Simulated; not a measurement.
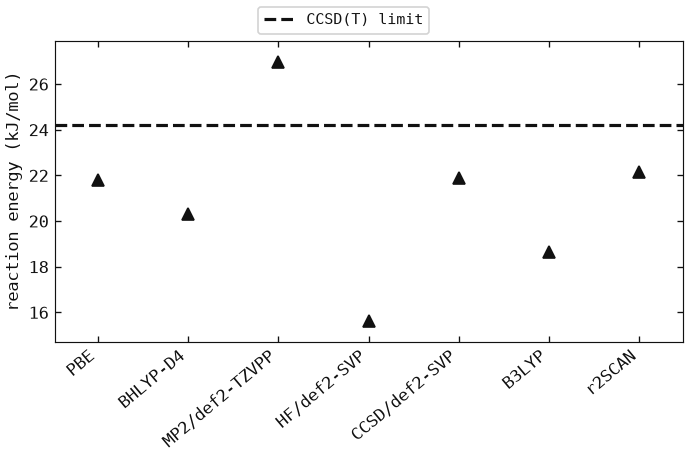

Electronic reaction energy of C₃H₁₀N₂ (CNC(C)N) + GeHOCl ([OH][Ge][Cl]) [singlet] → CH₃ClGeO (C[O][Ge][Cl]) [singlet] + C₂H₈N₂ (CC(N)N) (SMILES in brackets) at several levels (functionals in def2-TZVPP unless a basis is named), isolated molecules at PBE0-D4 triple-zeta geometries, minima by their frequencies, no zero-point or thermal terms. The line is frozen-core CCSD(T) at the basis limit (MP2 extrapolated from triple and quadruple zeta, plus CCSD(T) less MP2 in a smaller set). No dispersion term is added to PBE, B3LYP and r2SCAN. The distance of MP2/def2-TZVPP, HF/def2-SVP and CCSD/def2-SVP to the limit includes basis error.

### Which level comes closest to the line (CCSD(T) limit), and which misses most?

Closest r2SCAN (22.1 kJ/mol), against 24.2 kJ/mol; farthest HF/def2-SVP (15.6 kJ/mol).

### What range do the values span, the line included?

From 15.6 kJ/mol (HF/def2-SVP) to 27.0 kJ/mol (MP2/def2-TZVPP).

Known limits of this run: no scalar relativity up to krypton; outer-core shells are correlated without core-valence functions, which makes the correlated values less sure; one conformer of each flexible molecule.
